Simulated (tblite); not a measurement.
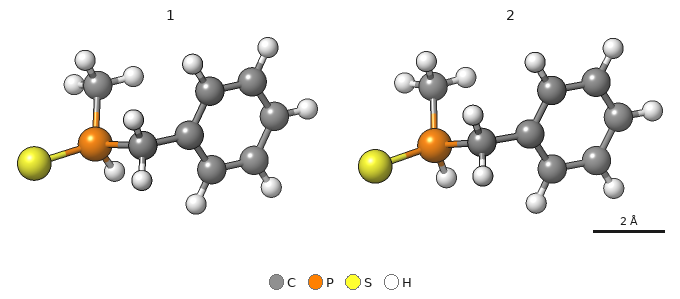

Two geometries of C₈H₁₁PS, drawn at one scale. One is the start of a relaxation, the other its converged end. A ball-and-stick model, seen face on.

Method: GFN2-xTB geometry optimisation, gas phase (tblite 0.8.0). 

**Which one is relaxed?**

Structure 1 is the relaxed one. Over 69 geometry steps the energy falls by 24.3 kJ/mol. The atom that moves furthest after the best rigid fit is an H atom (0.31 Å). By element the largest moves are H 0.31 Å, C 0.14 Å, P 0.10 Å, S 0.10 Å. Near-neighbour distances that change, for instance: C–P 1.794 → 1.829 Å, C–H 1.116 → 1.095 Å, C–C 1.404 → 1.384 Å, C–P 1.827 → 1.848 Å. Bond angles that change, for instance: C–P–H 111.2° → 101.1°, S–P–H 107.1° → 116.0°, C–P–H 110.2° → 101.3°. Cost: 0.54 s on 1 thread of Arm Neoverse V2, on a shared host.
